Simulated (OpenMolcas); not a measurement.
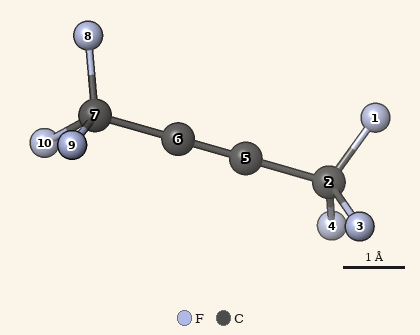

**Figure 1.** The structure as given in the input (ball-and-stick view, seen at a tilt; atoms are numbered from 1 in the order of the input).

# Excited-state calculation, with input and output: C$_{4}$F$_{6}$

The run: excited-state calculation of C$_{4}$F$_{6}$, SMILES FC(F)(F)C#CC(F)(F)F. Method and program: CASPT2/ANO-RCC-VDZ, DKH2 (OpenMolcas 26.06).

The run did not end well. The geometry comes from this level: PBE0-D4/def2-TZVP.

Input file
```
* C4F6 CASPT2
>>> EXPORT MOLCAS_PRINT=2

&GATEWAY
  Coord
  10
  bohr
  F     -0.86536228    -4.86638492    -2.02376440
  C     -1.26747711    -2.48395050    -2.72738502
  F     -3.73527045    -2.19089178    -3.12354721
  F     -0.07368042    -2.10024161    -4.90922501
  C     -0.36577539    -0.71953212    -0.78873389
  C      0.36792968     0.71768019     0.78941419
  C      1.26757159     2.48387492     2.72740392
  F      2.23284370     1.24043513     4.69079157
  F     -0.61671212     3.92669971     3.56451480
  F      3.05595171     3.99231100     1.80051215
  Basis = ANO-RCC-VDZ
  Group = NoSym
  RICD

&SEWARD

&RASSCF
  FileOrb = $CurrDir/step2.RasOrb
  Spin = 1
  Nactel = 10 0 0
  Inactive = 34
  Ras2 = 10
  CIRoot = 4 4 1
  OrbListing = Nothing
  OrbAppear = Compact

&CASPT2
  Multistate = all
```

Run on 1 thread of Intel Xeon @ 2.90GHz (Ice Lake), 64 GiB of memory available, shared host.

Launched with:
```bash
export MOLCAS_MEM=2
pymolcas step10.inp > step10.log
```

What the program printed
```
--- Start Module: gateway ---

                                              &GATEWAY

                       available to each process: 2.0 MB of memory, 1 thread

---------------------------------------------------------------------------------------------
  Nr.	 Label		Type		Offset		Length	   Atime	  Address
---------------------------------------------------------------------------------------------
  1	FILETABL    	CHAR	-41541741187672	       26929           5	[0x55556d5040b0]
  2	DBSC        	CHAR	    -297833208	     1456001          58	[0x7b1d8c49c010]
---------------------------------------------------------------------------------------------
Maximal available memory for Molcas = 517070
 ?mma_allo_?D: error: out-of-memory
 label: Shells
  available (kB):          517
  required  (kB):          792

--- Stop Module: gateway /rc=-6 ---

.########################.
.# Non-zero return code #.
.########################.

    Timing: Wall=0.03 User=0.03 System=0.01
```

Outcome

```tsv
quantity	value
outcome	ended with an error
peak memory	0.085 GiB
```

Diagnosis

Some settings of this run were drawn to be unusual or wrong (mem set to 2 (from default)). The run ended with an error.

Cost: the OpenMolcas run behind this (10 atoms in its input) lasted 0.22 s of wall time on one thread of Intel Xeon Platinum 8375C (Ice Lake). The machine was shared with other jobs, which can slow a run.
